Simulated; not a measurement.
# Simulated scanning tunnelling microscopy of Cu(531)

Constant-current images of Cu(531), simulated with PBE-D3(BJ), 14 × 14 k-points in the plane, at a sample bias of −0.3 V and +0.3 V. Heights count from the topmost atom.

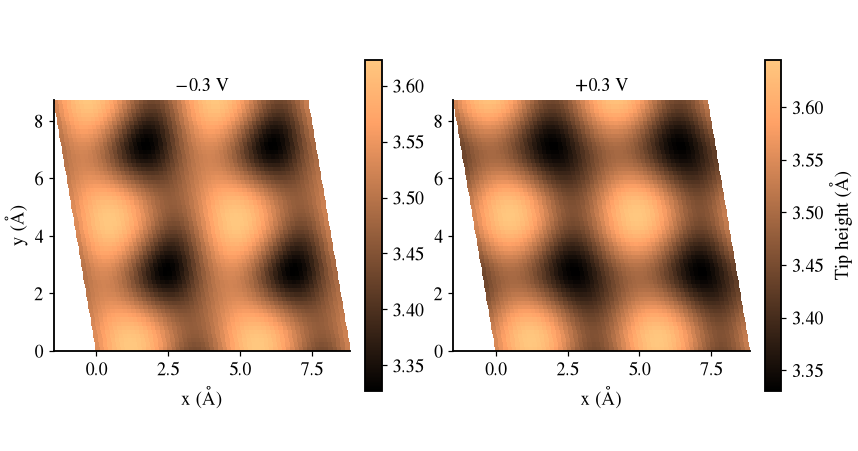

At −0.3 V, where electrons tunnel out of filled states of the sample, the tip stands highest 0.4 Å beside a Cu atom of the outermost layer, and its height varies by 0.30 Å. At +0.3 V, where electrons tunnel into empty states of the sample, the tip stands highest 0.3 Å beside a Cu atom of the outermost layer, and its height varies by 0.31 Å. The images rest on the density of states at the tip's centre (Tersoff–Hamann), without a real tip's shape or forces.

Cost of the run (SCF and DOS, PBE-D3(BJ), Cu, 11 atoms, k-mesh 14×14×1, cutoff 420 eV): 5.3 min of wall time on 4 threads of Arm Neoverse V2, shared host.
